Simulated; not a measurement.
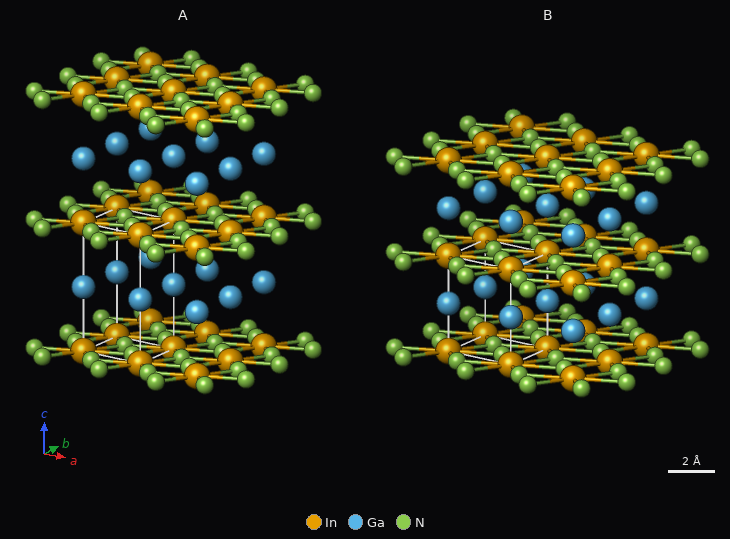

Two geometries of a crystal of InGaN2 (a generated structure, set up in P6/mmm) (coarse preliminary run), drawn at one scale. One is the start of a relaxation, the other its converged end. A ball-and-stick model of the cell of the calculation, repeated 2 × 2 × 2 with one cell outlined, seen slightly off an axis.

These are results of DFT PBE, scalar-relativistic, plane waves, PAW, not measurements. Settings: plane-wave cutoff 420 eV; k-point mesh 6 × 6 × 4; occupations gaussian; smearing width 0.1 eV; collinear spin; cell and atoms relaxed; force threshold 0.04 eV/Å; at most 70 steps.

Which geometry has the lower energy?

Structure A is the relaxed one. The atoms keep their places relative to the cell (all moves are under 0.005 Å). The drawn cell changes as follows: a = b 4.376 → 3.989 Å (−8.8 %), c 4.234 → 5.701 Å (+34.6 %); the volume changes by +11.9 %. Among the contacts that change: Ga–In 2.117 → 2.851 Å, In–N 2.527 → 2.303 Å. The space group stays P6/mmm (No. 191). Over 10 accepted moves (13 points after the start) the energy falls by 3.695 eV per cell of the calculation. All forces vanish by symmetry, so only the cell relaxes. Pressure: 15.85 GPa at the start and 0.07 GPa at the end. At 3 points the geometry stayed and the basis and grid were re-selected for the new cell (energy shift of 0.190 eV per cell of the calculation at most each time). The program noted that the starting moments weren't kept. The run may lie on a higher electronic state than the lowest, so the end point isn't shown to be the ground-state structure. The run took 4.4 min on 1 thread of Intel(R) Xeon(R) Processor @ 2.50GHz (Skylake/Cascade Lake) (shared host), peak memory 0.5 GiB.

Limits of the set-up: the k-point mesh is coarse for a cell with partly filled bands.
